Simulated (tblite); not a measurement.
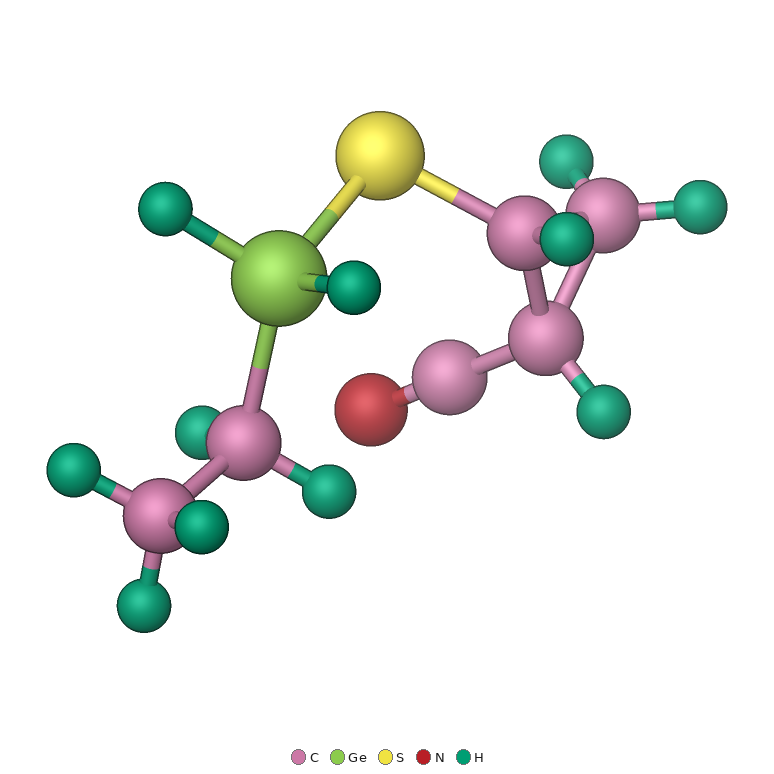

The computed structure is the end point of a GFN2-xTB optimisation. A GFN2-xTB frequency run at this geometry shows a minimum.

Give the structural formula.

SMILES: C[CH2][GeH2][S][C@@H]1C[C@@H]1C#N

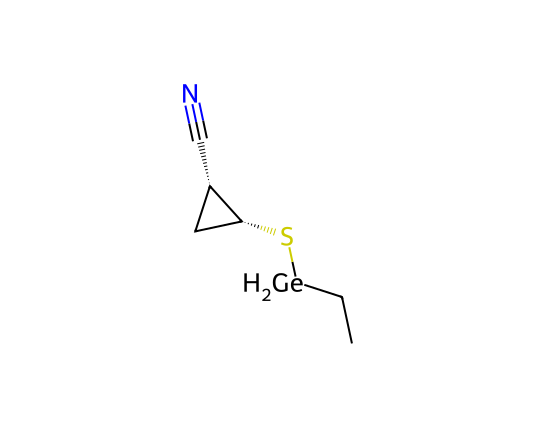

Run time: the GFN2-xTB harmonic vibrations run behind this (20 atoms in its input) took 1.8 s on one thread of Arm Neoverse N1, with a peak memory of 0.18 GiB. The host was shared with other jobs, which can slow a run.
